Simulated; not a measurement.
# F on Mo(110): change of the work function, part 2 of 4

How does F on the hollow site change the work function of Mo(110) as the layer fills?

Plane-wave DFT, PBE, built-in PAW.

So far, work function, upper face (eV): step 2 (the clean slab) 4.60.

### Step 3. The covered slab, k-mesh 4×4×1, coverage 0.111 ML

System of this step: Mo36F (F/Mo(110)). The cell holds 37 atoms: 36 Mo and 1 F. Cell: a = 8.184 Å, b = 8.184 Å, c = 26.182 Å, α = 90.0°, β = 90.0°, γ = 70.5°. Vacuum lies along c.

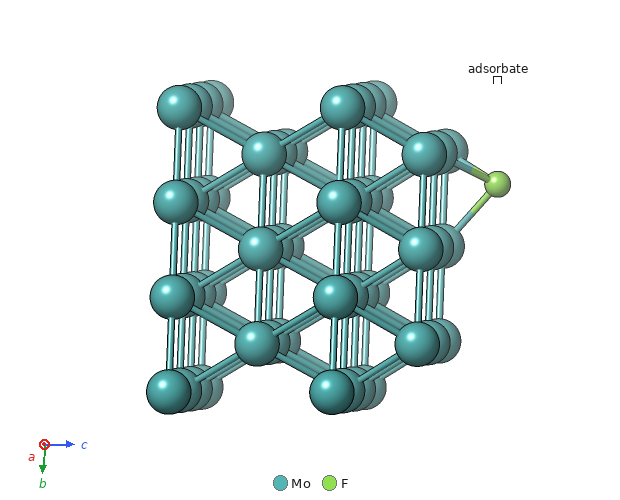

The cell of this step (molybdenum teal, fluorine green). Some periodic images of atoms are drawn too.

The clean slab as it ended is repeated in the plane and the adsorbate is set on one face; the cell's size fixes the coverage, and the k-mesh shrinks with it to keep the sampling density about even. Adsorbate and upper layers relax, since the dipole depends on the height.

Input file input.yaml:

```yaml
crystal:
  lattice:
    - [6.6821590821, -4.725, 0.0]
    - [6.6821590821, 4.725, 0.0]
    - [0.0, 0.0, 26.1817312062]
  atoms:
    - { symbol: Mo, position: [0.0, 0.0, 0.3437511419] }
    - { symbol: Mo, position: [0.1666666667, 0.1666666667, 0.4288252092] }
    - { symbol: Mo, position: [0.0, 0.0, 0.5147484713] }
    - { symbol: Mo, position: [0.1666666667, 0.1666666667, 0.596719817] }
    - { symbol: Mo, position: [0.0, 0.3333333333, 0.3437511419] }
    - { symbol: Mo, position: [0.1666666667, 0.5, 0.4288252092] }
    - { symbol: Mo, position: [0.0, 0.3333333333, 0.5147484713] }
    - { symbol: Mo, position: [0.1666666667, 0.5, 0.596719817] }
    - { symbol: Mo, position: [0.0, 0.6666666667, 0.3437511419] }
    - { symbol: Mo, position: [0.1666666667, 0.8333333333, 0.4288252092] }
    - { symbol: Mo, position: [0.0, 0.6666666667, 0.5147484713] }
    - { symbol: Mo, position: [0.1666666667, 0.8333333333, 0.596719817] }
    - { symbol: Mo, position: [0.3333333333, 0.0, 0.3437511419] }
    - { symbol: Mo, position: [0.5, 0.1666666667, 0.4288252092] }
    - { symbol: Mo, position: [0.3333333333, 0.0, 0.5147484713] }
    - { symbol: Mo, position: [0.5, 0.1666666667, 0.596719817] }
    - { symbol: Mo, position: [0.3333333333, 0.3333333333, 0.3437511419] }
    - { symbol: Mo, position: [0.5, 0.5, 0.4288252092] }
    - { symbol: Mo, position: [0.3333333333, 0.3333333333, 0.5147484713] }
    - { symbol: Mo, position: [0.5, 0.5, 0.596719817] }
    - { symbol: Mo, position: [0.3333333333, 0.6666666667, 0.3437511419] }
    - { symbol: Mo, position: [0.5, 0.8333333333, 0.4288252092] }
    - { symbol: Mo, position: [0.3333333333, 0.6666666667, 0.5147484713] }
    - { symbol: Mo, position: [0.5, 0.8333333333, 0.596719817] }
    - { symbol: Mo, position: [0.6666666667, 0.0, 0.3437511419] }
    - { symbol: Mo, position: [0.8333333333, 0.1666666667, 0.4288252092] }
    - { symbol: Mo, position: [0.6666666667, 0.0, 0.5147484713] }
    - { symbol: Mo, position: [0.8333333333, 0.1666666667, 0.596719817] }
    - { symbol: Mo, position: [0.6666666667, 0.3333333333, 0.3437511419] }
    - { symbol: Mo, position: [0.8333333333, 0.5, 0.4288252092] }
    - { symbol: Mo, position: [0.6666666667, 0.3333333333, 0.5147484713] }
    - { symbol: Mo, position: [0.8333333333, 0.5, 0.596719817] }
    - { symbol: Mo, position: [0.6666666667, 0.6666666667, 0.3437511419] }
    - { symbol: Mo, position: [0.8333333333, 0.8333333333, 0.4288252092] }
    - { symbol: Mo, position: [0.6666666667, 0.6666666667, 0.5147484713] }
    - { symbol: Mo, position: [0.8333333333, 0.8333333333, 0.596719817] }
    - { symbol: F, position: [0.28, 0.28, 0.6562488581] }
kpoints:
  mp_grid: { grid: [4, 4, 1] }
hamiltonian:
  xc: pbe
scf:
  occupations: { method: fermi_dirac, width: 0.1 }
  convergence: { dr2_threshold: 1.0e-08 }
efield:
  axis: 3
  dipole_correction: true
  ramp_position: 0.97
  ramp_width: 0.06
relax:
  f_tol: 0.02
  max_steps: 60
  constraints:
    - { sites: [0, 1, 4, 5, 8, 9, 12, 13, 16, 17, 20, 21, 24, 25, 28, 29, 32, 33] }
output:
  write_potential: true
  write_density: true
  volumetric_format: npy
```

On the command line:

```
> dft run input.yaml --threads 4 --pin off --max-ram 16384MiB --backend cpu --events-out ev --progress --plain --runs-dir out
```

Numbers of over 12 decimals in the logs are rounded to 6 here.

Log:

```text
[...]
Crystal: 37 atoms, lattice volume = 1653.282 Å³
Basis set: ecut = 420 eV, 32323 PW (Γ), exchange–correlation on 120×120×360 points (8 copies of the dense FFT grid, shifted against one another)
Bands: 307, of which v1, the nominal top of the filled ones, is band 256 counted from 1 (255 counted from 0)
Symmetry: 2 space group operations
[...]
k-points: 7 of 16 (time reversal used)
[...]
SCF iter   1: F=—  HF=-179204.401187 eV  |F-HF|=—  |Δ(HF+E_count)|=         —  Δρ=4.23e-3  dr2=2.24e0  ethr=1.77e-3  p=0.030 e·Å  D=3.26e-3 V/Å  ΔV_dip=-0.09 eV  dr2_dipole=3.62e-1  V_vac-E_F(+/−)=4.74/4.83 eV  ⟨swp⟩=10.3  Hψ=11035  notcnv=0
[...]
SCF iter  10: F=-179204.343461 eV  HF=-179204.343461 eV  |F-HF|=2.12e-8  |Δ(HF+E_count)|=   5.63e-8  Δρ=3.54e-7  dr2=4.08e-9  ethr=1.96e-12  p=0.013 e·Å  D=1.47e-3 V/Å  ΔV_dip=-0.04 eV  dr2_dipole=1.48e-10  V_vac-E_F(+/−)=4.65/4.68 eV  ⟨swp⟩=10.3  Hψ=15081  notcnv=0
SCF 1 converged in 10 iterations: F = -179204.343461 eV  dr2 = 4.08e-9
[...]
relax step   1: F+E_penalty+E_count = -179204.34346105 eV  Δ(F+E_penalty+E_count) = +0.000e0 eV  max|allowed force component| = 4.558e-1 eV/Å  Δτ_max = 0.0000 Å  (10 SCF iters, accepted)
[...]
SCF iter   9: F=-179204.347040 eV  HF=-179204.347040 eV  |F-HF|=3.25e-8  |Δ(HF+E_count)|=   1.09e-7  Δρ=5.92e-7  dr2=9.36e-9  ethr=1.96e-12  p=0.006 e·Å  D=6.94e-4 V/Å  ΔV_dip=-0.02 eV  dr2_dipole=1.02e-10  V_vac-E_F(+/−)=4.66/4.68 eV  ⟨swp⟩=8.9  Hψ=17139  notcnv=0
SCF 2 converged in 9 iterations: F = -179204.347040 eV  dr2 = 9.36e-9
relax step   2: F+E_penalty+E_count = -179204.34704007 eV  Δ(F+E_penalty+E_count) = -3.579e-3 eV  max|allowed force component| = 4.644e-1 eV/Å  Δτ_max = 0.1227 Å  (9 SCF iters, accepted)
SCF iter   1: F=—  HF=-179204.414619 eV  |F-HF|=—  |Δ(HF+E_count)|=         —  Δρ=2.57e-3  dr2=1.39e-1  ethr=2.81e-4  p=0.006 e·Å  D=6.94e-4 V/Å  ΔV_dip=-0.02 eV  dr2_dipole=1.84e-2  V_vac-E_F(+/−)=4.66/4.68 eV  ⟨swp⟩=3.4  Hψ=3857  notcnv=0
[...]
SCF iter   9: F=-179204.399667 eV  HF=-179204.399667 eV  |F-HF|=2.31e-8  |Δ(HF+E_count)|=   2.65e-8  Δρ=3.41e-7  dr2=2.71e-9  ethr=1.96e-12  p=0.011 e·Å  D=1.26e-3 V/Å  ΔV_dip=-0.03 eV  dr2_dipole=7.72e-12  V_vac-E_F(+/−)=4.65/4.68 eV  ⟨swp⟩=11.1  Hψ=15527  notcnv=0
SCF 3 converged in 9 iterations: F = -179204.399667 eV  dr2 = 2.71e-9
relax step   3: F+E_penalty+E_count = -179204.39966685 eV  Δ(F+E_penalty+E_count) = -5.263e-2 eV  max|allowed force component| = 5.696e-2 eV/Å  Δτ_max = 0.0677 Å  (9 SCF iters, accepted)
[...]
relax step   4: F+E_penalty+E_count = -179204.40143888 eV  Δ(F+E_penalty+E_count) = -1.772e-3 eV  max|allowed force component| = 4.487e-2 eV/Å  Δτ_max = 0.0160 Å  (7 SCF iters, accepted)
SCF iter   1: F=—  HF=-179204.400523 eV  |F-HF|=—  |Δ(HF+E_count)|=         —  Δρ=1.98e-4  dr2=1.05e-3  ethr=1.23e-6  p=0.014 e·Å  D=1.54e-3 V/Å  ΔV_dip=-0.04 eV  dr2_dipole=1.64e-4  V_vac-E_F(+/−)=4.64/4.68 eV  ⟨swp⟩=3.1  Hψ=3444  notcnv=0
[...]
SCF iter   7: F=-179204.401918 eV  HF=-179204.401918 eV  |F-HF|=8.85e-9  |Δ(HF+E_count)|=   2.22e-8  Δρ=1.95e-7  dr2=1.03e-9  ethr=1.96e-12  p=0.012 e·Å  D=1.36e-3 V/Å  ΔV_dip=-0.04 eV  dr2_dipole=2.24e-11  V_vac-E_F(+/−)=4.65/4.68 eV  ⟨swp⟩=10.4  Hψ=15131  notcnv=0
SCF 5 converged in 7 iterations: F = -179204.401918 eV  dr2 = 1.03e-9
relax step   5: F+E_penalty+E_count = -179204.40191808 eV  Δ(F+E_penalty+E_count) = -4.792e-4 eV  max|allowed force component| = 1.386e-2 eV/Å  Δτ_max = 0.0106 Å  (7 SCF iters, accepted)
NSCF: frozen V_eff on 7 k-points
[...]
SCF converged after 7 iterations
Free energy (F): -179204.401918 eV
[...]
Internal energy: -179203.360527 eV  (E = F + TS)
E sigma→0 (E₀):  -179203.881223 eV
Entropy (-TS):   -1.041391 eV (-28.146 meV/atom)
Fermi energy:    4.256267 eV
Dipole field:    D = 0.001363 V/Å  (p = 0.012454 e·Å, saw-weighted, corrected)
Work function:   Φ+ = 4.6475 eV   Φ− = 4.6832 eV
[...]
--- Forces (eV/Å), atoms counted from 1 ---
  atom   1  Mo     0.02015472     0.00000000     0.52329416
  atom   2  Mo     0.06337884     0.00000000    -0.42623825
  atom   3  Mo     0.00490283     0.00000000    -0.00139988
  atom   4  Mo    -0.01385660     0.00000000     0.00229480
  atom   5  Mo    -0.00038464    -0.01513167     0.49243186
  atom   6  Mo    -0.00404427    -0.01063494    -0.43994535
  atom   7  Mo    -0.00337604     0.00295815     0.00326275
  atom   8  Mo     0.01210656     0.00588581    -0.01067223
  atom   9  Mo    -0.00001405    -0.00607300     0.49523214
  atom  10  Mo     0.02176273     0.02326878    -0.52505180
  atom  11  Mo     0.00503079     0.00071588     0.00585971
  atom  12  Mo    -0.00369961    -0.00202468     0.00360867
  atom  13  Mo    -0.00038464     0.01513167     0.49243186
  atom  14  Mo    -0.00404427     0.01063494    -0.43994535
  atom  15  Mo    -0.00337604    -0.00295815     0.00326275
  atom  16  Mo     0.01210656    -0.00588581    -0.01067223
  atom  17  Mo    -0.02002370     0.00000000     0.47411325
  atom  18  Mo    -0.01406435     0.00000000    -0.47596793
  atom  19  Mo     0.00108648     0.00000000     0.00470419
  atom  20  Mo    -0.00862693     0.00000000     0.00794958
  atom  21  Mo    -0.01322137    -0.01520432     0.49123120
  atom  22  Mo    -0.00392123    -0.02755336    -0.54852368
  atom  23  Mo     0.00144379     0.00045418    -0.00849378
  atom  24  Mo    -0.00535172    -0.00122630    -0.00868777
  atom  25  Mo    -0.00001405     0.00607300     0.49523214
  atom  26  Mo     0.02176273    -0.02326878    -0.52505180
  atom  27  Mo     0.00503079    -0.00071588     0.00585971
  atom  28  Mo    -0.00369961     0.00202468     0.00360867
  atom  29  Mo    -0.01322137     0.01520432     0.49123120
  atom  30  Mo    -0.00392123     0.02755336    -0.54852368
  atom  31  Mo     0.00144379    -0.00045418    -0.00849378
  atom  32  Mo    -0.00535172     0.00122630    -0.00868777
  atom  33  Mo     0.03233852     0.00000000     0.51365733
  atom  34  Mo    -0.08206026     0.00000000    -0.54191317
  atom  35  Mo    -0.00012998     0.00000000     0.00885049
  atom  36  Mo     0.00439042     0.00000000    -0.00164680
  atom  37  F     -0.00014241     0.00000000     0.01179504
  max |Σ_I F_I| component: 9.40e-6 eV/Å
--- Band table (eV; the first three rows and the last of 7) ---
  k-point 0: bands = [... 252 lower, 4.0898, 4.2868, 4.3879, 4.4833, 4.5842, 4.5877, 4.6034, 4.7972, ... 47 higher]
  k-point 1: bands = [... 252 lower, 4.1670, 4.2357, 4.3955, 4.4731, 4.5303, 4.5902, 4.6371, 4.6804, ... 47 higher]
  k-point 2: bands = [... 252 lower, 4.1860, 4.2207, 4.2491, 4.2669, 4.3573, 4.3941, 4.4505, 4.5372, ... 47 higher]
  k-point 6: bands = [... 252 lower, 3.7884, 3.7900, 3.8143, 3.8297, 3.9537, 4.0175, 4.0557, 4.0726, ... 47 higher]
--- Relaxed structure (5 steps of the walk, 5 accepted, 0 SCFs on fresh bases) ---
  F+E_penalty+E_count = -179204.40191808 eV   max|allowed force component| = 1.386e-2 eV/Å
  atoms:
    - { symbol: Mo, position: [0.0, 0.0, 0.343751] }
    - { symbol: Mo, position: [0.1666666667, 0.1666666667, 0.4288252092] }
    - { symbol: Mo, position: [3.539954135288386e-5, 3.539954135288386e-5, 0.514253] }
    - { symbol: Mo, position: [0.162715, 0.162715, 0.597557] }
    - { symbol: Mo, position: [2.7755575615628914e-17, 0.333333, 0.343751] }
    - { symbol: Mo, position: [0.166667, 0.5, 0.4288252092] }
    - { symbol: Mo, position: [0.00099691, 0.333462, 0.515233] }
    - { symbol: Mo, position: [0.169303, 0.502382, 0.598059] }
    - { symbol: Mo, position: [0.0, 0.6666666667, 0.343751] }
    - { symbol: Mo, position: [0.166667, 0.8333333333, 0.4288252092] }
    - { symbol: Mo, position: [-3.944927095711481e-6, 0.667705, 0.514653] }
    - { symbol: Mo, position: [0.167842, 0.832980, 0.596561] }
    - { symbol: Mo, position: [0.333333, 2.7755575615628914e-17, 0.343751] }
    - { symbol: Mo, position: [0.5, 0.166667, 0.4288252092] }
    - { symbol: Mo, position: [0.333462, 0.00099691, 0.515233] }
    - { symbol: Mo, position: [0.502382, 0.169303, 0.598059] }
    - { symbol: Mo, position: [0.333333, 0.333333, 0.343751] }
    - { symbol: Mo, position: [0.5, 0.5, 0.4288252092] }
    - { symbol: Mo, position: [0.333520, 0.333520, 0.515207] }
    - { symbol: Mo, position: [0.503902, 0.503902, 0.596145] }
    - { symbol: Mo, position: [0.3333333333, 0.666667, 0.343751] }
    - { symbol: Mo, position: [0.500000, 0.833333, 0.4288252092] }
    - { symbol: Mo, position: [0.332700, 0.666946, 0.514540] }
    - { symbol: Mo, position: [0.502027, 0.832338, 0.596342] }
    - { symbol: Mo, position: [0.6666666667, 0.0, 0.343751] }
    - { symbol: Mo, position: [0.8333333333, 0.166667, 0.4288252092] }
    - { symbol: Mo, position: [0.667705, -3.944927095711481e-6, 0.514653] }
    - { symbol: Mo, position: [0.832980, 0.167842, 0.596561] }
    - { symbol: Mo, position: [0.666667, 0.3333333333, 0.343751] }
    - { symbol: Mo, position: [0.833333, 0.500000, 0.4288252092] }
    - { symbol: Mo, position: [0.666946, 0.332700, 0.514540] }
    - { symbol: Mo, position: [0.832338, 0.502027, 0.596342] }
    - { symbol: Mo, position: [0.6666666667, 0.6666666667, 0.343751] }
    - { symbol: Mo, position: [0.8333333333, 0.8333333333, 0.4288252092] }
    - { symbol: Mo, position: [0.666932, 0.666932, 0.514626] }
    - { symbol: Mo, position: [0.834359, 0.834359, 0.596597] }
    - { symbol: F, position: [0.274598, 0.274598, 0.656093] }
```

Elapsed: 13 min, on 4 threads of Arm Neoverse V1, shared host; peak memory 9.2 GiB.

This run has no spin polarisation although its electron count is odd.

Relaxation path:

```csv
step,energy less that of the first step (eV),largest force component (eV/Å)
1,0.0000,0.4558
2,-0.0036,0.4644
3,-0.0562,0.0570
4,-0.0580,0.0449
5,-0.0585,0.0139
```

The run keeps the 2 symmetry operations that it works with, so distortions that break them were not tested.

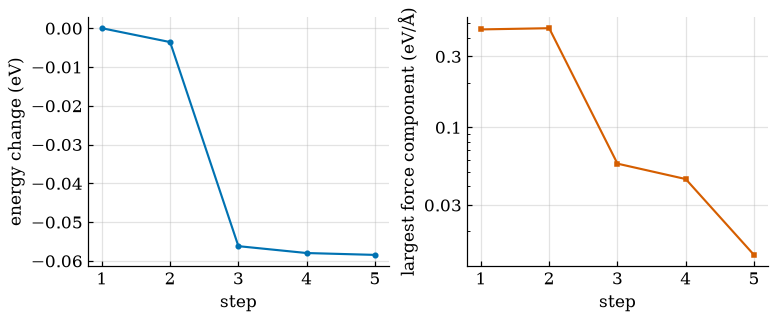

Energy and largest force along the relaxation.

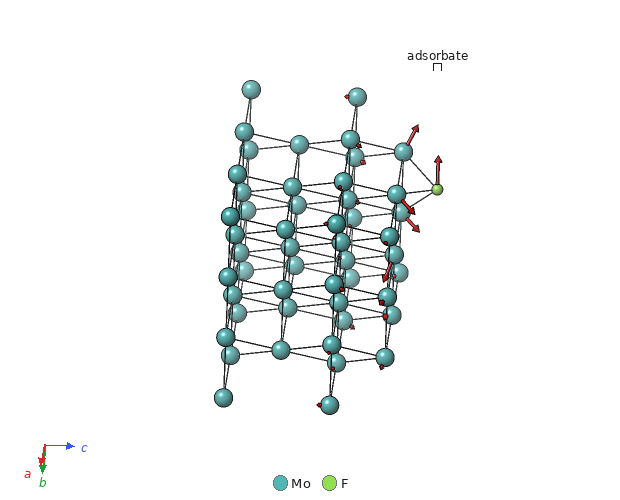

Displacements in the relaxation, exaggerated; the longest in the cell stands for 0.07 Å. Some periodic images of atoms are drawn too.

The atoms that moved most (Å):

```csv
atom,dx,dy,dz,length
F37,-0.072,0.000,-0.004,0.072
Mo4,-0.053,0.000,0.022,0.057
Mo20,0.052,0.000,-0.015,0.054
Mo16,0.034,0.001,0.035,0.049
Mo8,0.034,-0.001,0.035,0.049
Mo32,0.007,0.014,-0.010,0.019
Mo24,0.007,-0.014,-0.010,0.019
Mo15,0.008,0.004,0.013,0.015
```

Final coordinates:

```xyz
37
Lattice="6.6822 -4.7250 0.0000 6.6822 4.7250 0.0000 0.0000 0.0000 26.1817" Properties=species:S:1:pos:R:3
Mo    0.0000    0.0000    9.0000
Mo    2.2274    0.0000   11.2274
Mo    0.0005    0.0000   13.4640
Mo    2.1746    0.0000   15.6451
Mo    2.2274    1.5750    9.0000
Mo    4.4548    1.5750   11.2274
Mo    2.2349    1.5709   13.4897
Mo    4.4883    1.5738   15.6582
Mo    4.4548    3.1500    9.0000
Mo    6.6822    3.1500   11.2274
Mo    4.4617    3.1549   13.4745
Mo    6.6877    3.1428   15.6190
Mo    2.2274   -1.5750    9.0000
Mo    4.4548   -1.5750   11.2274
Mo    2.2349   -1.5709   13.4897
Mo    4.4883   -1.5738   15.6582
Mo    4.4548    0.0000    9.0000
Mo    6.6822    0.0000   11.2274
Mo    4.4573    0.0000   13.4890
Mo    6.7343    0.0000   15.6081
Mo    6.6822    1.5750    9.0000
Mo    8.9095    1.5750   11.2274
Mo    6.6798    1.5793   13.4716
Mo    8.9164    1.5607   15.6133
Mo    4.4548   -3.1500    9.0000
Mo    6.6822   -3.1500   11.2274
Mo    4.4617   -3.1549   13.4745
Mo    6.6877   -3.1428   15.6190
Mo    6.6822   -1.5750    9.0000
Mo    8.9095   -1.5750   11.2274
Mo    6.6798   -1.5793   13.4716
Mo    8.9164   -1.5607   15.6133
Mo    8.9095    0.0000    9.0000
Mo   11.1369    0.0000   11.2274
Mo    8.9131    0.0000   13.4738
Mo   11.1506    0.0000   15.6199
F     3.6698    0.0000   17.1776
```

This step gave:

| Item | Value |
| --- | --- |
| energy at zero smearing | -179203.8812 eV |
| work function, upper face | 4.648 eV |
| work function, lower face | 4.683 eV |
| dipole along the normal | 0.01245 e·Å |
| step between the vacuum levels | -0.03569 eV |

Running mean over 2.227 Å of the planar mean; the ramp of the sawtooth is left out. The electron's electrostatic potential energy less the Fermi level by z:

```csv
z (Å),electron's electrostatic potential energy less the Fermi level (eV)
4,4.68
6,4.54
8,-6.00
10,-12.7
12,-12.7
14,-13.4
16,-11.8
18,3.68
20,4.64
22,4.65
```

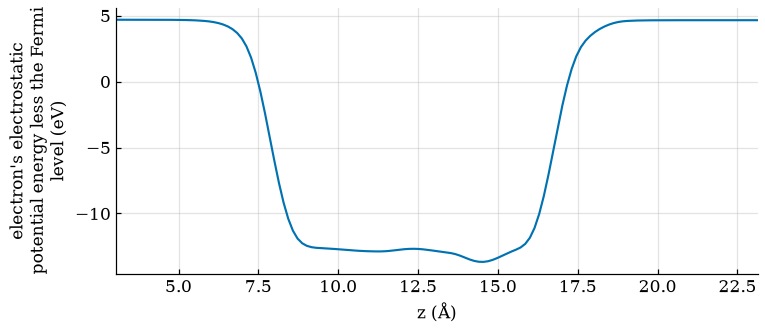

Electron's electrostatic potential energy less the Fermi level against z.

The relaxation took 5 steps and lowered the energy by 0.058 eV; the largest force on the free atoms ends at 0.014 eV/Å.

The covered face has 4.65 eV, +0.05 eV against the clean one; the bare back face has moved by -0.01 eV, a measure of how thin the slab is.

(Continued in part 3 of 4.)

[Logs are printed without paths, hosts, clocks, repeated set-up lines and the standing remarks that a program may print on its own settings, such as how far it seeks lower states.]

[Hosts, paths, dates, database ids (printed as entryN), source tags and the programs' standing remarks are cut or masked in the printed files.]

[Maps of the electrostatic potential energy from the program leave out the sawtooth potential of an applied field or a dipole correction, so their vacuum need not be flat; planar profiles and work functions include it.]
